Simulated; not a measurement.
# Single-point calculation, with input and output: InBr3 (charge +1)

- system: InBr3, charge +1, multiplicity 2
- method: CCSD/STO-3G, UHF

The geometry is that of the parent species in another charge or spin state. The geometry comes from this level: PBE0-D4/def2-TZVP.

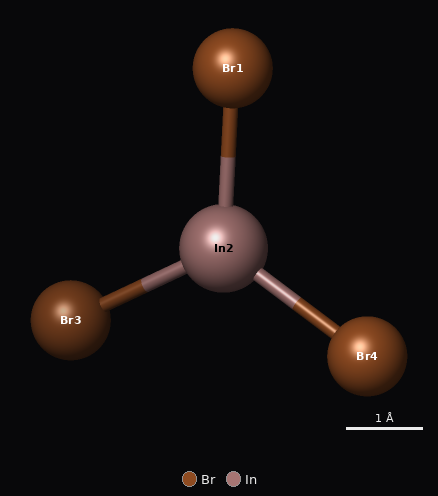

Fig. 1: The structure as given in the input (ball-and-stick view, seen at a tilt; atoms are numbered from 1 in the order of the input). Sticks mark near contacts. Bond lengths as drawn: Br–In 2.44 Å.

## Input
```yaml
crystal:
  periodic: [false, false, false]
  atoms:
    - symbol: Br
      position_ang: [1.641360, -0.092310, 1.799350]
    - symbol: In
      position_ang: [-0.000040, -0.000010, -0.000050]
    - symbol: Br
      position_ang: [-1.193050, -2.018380, -0.665900]
    - symbol: Br
      position_ang: [-0.448270, 2.110700, -1.133410]
basis:
  gaussian: {orbitals: STO-3G}
total_charge: 1
magnetization: {spin_polarized: true, initial_magnetization: 1}
correlation: {method: ccsd, frozen_orbitals: {Br: 9, In: 18}}
scf: {omitted_lower_state_checks: [cluster_reference, increment]}
```

Run on 1 thread of Arm Neoverse V1, 24 GiB of memory available, shared host.

Run as:
```bash
dft run run.yaml --threads 1 --pin off --max-ram 3480MiB --events-out events.jsonl --progress --plain --runs-dir runs
```

## The program's output
```
Functional definition: HF
  name "HF"
  exchange = exact_x
  correlation = 0
these checks for a lower state are left out or cut short: cluster_reference, increment
897 factors; integrals over basis functions are off by at most 2.3e-5 eV
mean field evaluation 1: about -362367.1271 eV, gradient 1.3e1 eV
mean field evaluation 2: about -362367.1374 eV, gradient 1.3e1 eV
mean field evaluation 4: about -362369.4640 eV, gradient 1.3e0 eV
mean field evaluation 8: about -362369.3870 eV, gradient 3.4e-1 eV
mean field evaluation 16: about -362369.9727 eV, gradient 2.0e-6 eV
mean field evaluation 32: about -362369.7316 eV, gradient 1.3e0 eV
mean field evaluation 64: about -362369.8044 eV, gradient 1.5e-3 eV
mean field evaluation 96: about -362369.4048 eV, gradient 1.8e-2 eV
mean field -362369.97271016 eV, -13316.8508739090 hartree, gradient 2.0e-6 eV, S^2 0.752103; 13 other end points of the search recorded, 0 dependent functions left out
45 core orbitals not correlated: weight in the atoms' cores, before any rotation towards them, 1.000 or more for the frozen orbitals, at most 0.000 for the correlated occupied ones
reference -362369.97271016 eV, -13316.8508739090 hartree; 32, 31 occupied and 4, 5 virtual orbitals, 897 factors
second order -0.91728352 eV of doubles, -0.00000000 eV of singles
cycle   1  -1.04664684 eV  change   -1.3e-1 eV  update   7.4e-2
cycle   2  -1.16292753 eV  change   -1.2e-1 eV  update   3.4e-2
cycle   3  -1.20175082 eV  change   -3.9e-2 eV  update   2.3e-2
cycle   4  -1.21726649 eV  change   -1.6e-2 eV  update   1.5e-2
cycle   5  -1.22675584 eV  change   -9.5e-3 eV  update   8.5e-3
cycle   6  -1.23154757 eV  change   -4.8e-3 eV  update   5.4e-3
cycle   7  -1.23108668 eV  change    4.6e-4 eV  update   4.2e-3
cycle   8  -1.23243572 eV  change   -1.3e-3 eV  update   3.9e-3
cycle   9  -1.23631697 eV  change   -3.9e-3 eV  update   3.4e-3
cycle  10  -1.23726982 eV  change   -9.5e-4 eV  update   2.0e-3
cycle  11  -1.23795601 eV  change   -6.9e-4 eV  update   8.5e-4
cycle  12  -1.23781576 eV  change    1.4e-4 eV  update   4.1e-4
cycle  13  -1.23815274 eV  change   -3.4e-4 eV  update   1.7e-4
cycle  14  -1.23816734 eV  change   -1.5e-5 eV  update   7.2e-5
Total energy: -362371.21087750 eV, -13316.8963757196 hartree
Checks for a lower state left out: cluster_reference, increment
```

## Key numbers

| quantity | value |
| --- | --- |
| outcome | converged |
| total energy | −13316.896376 hartree |
| SCF energy | −13316.850874 hartree |
| MP2 energy | −13316.884583 hartree |
| CCSD energy | −13316.896376 hartree |
| correlation energy | −0.045502 hartree |
| basis functions | 81 |
| T1 diagnostic | 0.022 |
| ⟨S²⟩ | 0.752 |
| SCF solution under orbital rotations | stable |
| wall time | 76 s |
| peak memory | 0.49 GiB |
